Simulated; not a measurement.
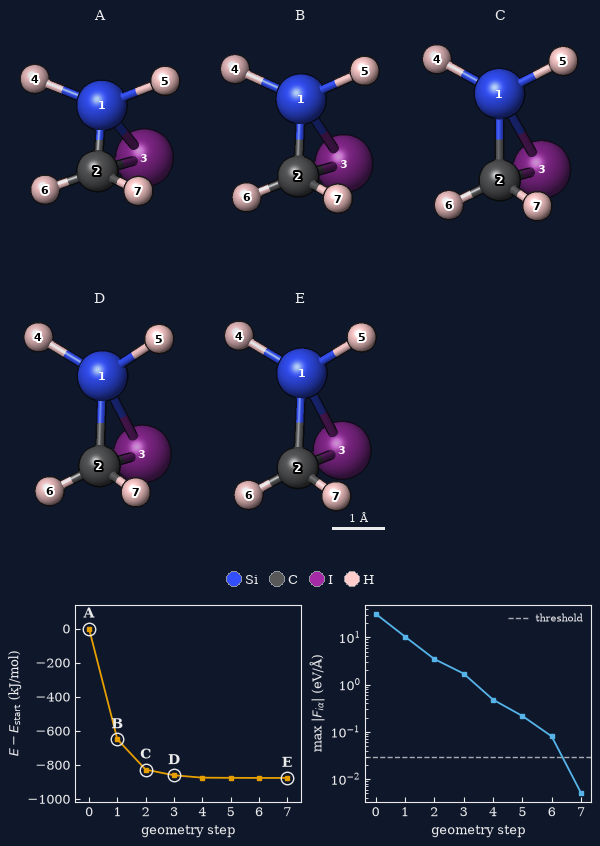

Frames of a relaxation of CH$_{4}$ISi (charge +1), marked on the history of the run. The picture is a ball-and-stick view, seen at a tilt.

Computed with RKS PBE-D4/def2-SVP.

Input file:
```yaml
crystal:
  periodic: [false, false, false]
  atoms:
    - {symbol: Si, position_ang: [-0.489825, 0.229932, -0.402891]}
    - {symbol: C, position_ang: [0.407737, 0.175947, 0.535638]}
    - {symbol: I, position_ang: [0.515164, -1.960518, -0.513202]}
    - {symbol: H, position_ang: [-1.811134, -0.064525, 0.182279]}
    - {symbol: H, position_ang: [0.091894, 0.897409, -1.582337]}
    - {symbol: H, position_ang: [-0.036288, 0.017449, 1.520217]}
    - {symbol: H, position_ang: [1.322452, 0.704306, 0.260296]}
basis:
  gaussian: {orbitals: def2-SVP}
total_charge: 1
hamiltonian: {xc: pbe, dispersion: d4}
relax: {f_tol: 0.03, max_steps: 250}
```

Launched with:
```bash
dft run in.yaml --threads 2 --pin off --events-out ev --progress --plain --max-ram 4352MiB
```

### What happens along the run?

Over 7 geometry steps the energy falls by 876.2 kJ/mol. The largest force component goes from 32 to 0.0051 eV/Å. The largest moves after the best rigid fit, 0.52 Å, are those of H4 and H5. Largest moves by element: H 0.52 Å, Si 0.30 Å, C 0.27 Å, I 0.22 Å. Near-neighbour distances that change, for instance: Si1–H6 1.987 → 2.599 Å, Si1–C2 1.300 → 1.859 Å, Si1–I3 2.413 → 2.570 Å, C2–I3 2.382 → 2.254 Å. Among the angles between lasting bonds that change: H4–Si1–H5 139.6° → 121.8°, H6–C2–H7 129.7° → 114.5°, C2–Si1–I3 73.0° → 58.6°. From step 0 to 1: H atoms move most (0.19 Å), energy −649.5 kJ/mol. From step 1 to 2: H atoms move most (0.20 Å), energy −177.9 kJ/mol. From step 2 to 3: Si1 moves most (0.15 Å), energy −33.0 kJ/mol. From step 3 to 7: C and I atoms move most (0.09 Å), energy −15.8 kJ/mol.

| step | E − E(0), kJ/mol | largest force component, eV/Å |
| --- | --- | --- |
| 0 | 0.00 | 31.5595 |
| 1 | -649.54 | 10.3771 |
| 2 | -827.40 | 3.4749 |
| 3 | -860.39 | 1.7066 |
| 4 | -874.59 | 0.4806 |
| 5 | -875.57 | 0.2169 |
| 6 | -876.10 | 0.0804 |
| 7 | -876.17 | 0.0051 |

Cost: the run behind this (7 atoms in its input) took 12 s on 2 threads of Arm Neoverse V2. The host was shared, and the program was a development build.
